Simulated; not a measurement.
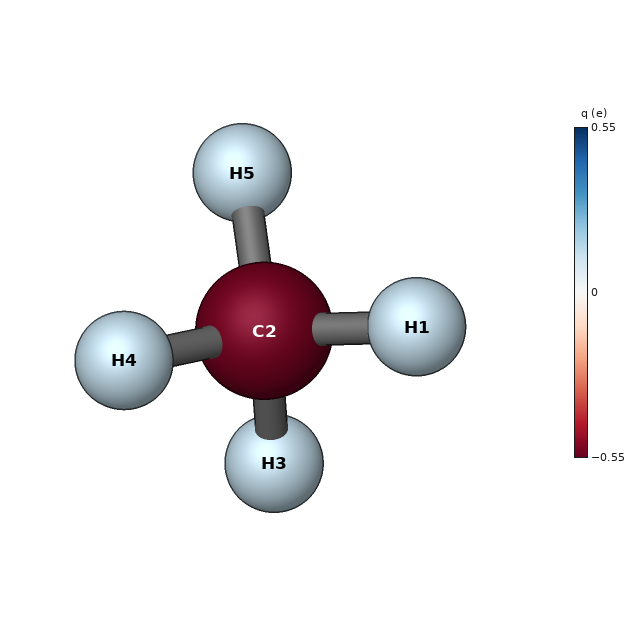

Atoms are coloured by their Mulliken charges. Computed geometry: PBE0-D4/def2-TZVP optimisation. Properties computed with RKS PBE0-D4/def2-TZVP.

Give the Mulliken charges atom by atom.

| atom | value (e) |
| --- | --- |
| H1 | 0.13 |
| C2 | −0.53 |
| H3 | 0.13 |
| H4 | 0.13 |
| H5 | 0.13 |

Mulliken values depend strongly on the basis set and can even reverse the polarity of a bond.

Timing: the PBE0-D4/def2-TZVP vibrational analysis behind this (5 atoms in its input) took 4.7 s (wall time) on 4 threads of Intel Xeon at 2.5 GHz. The host was shared, and the program was a development build.
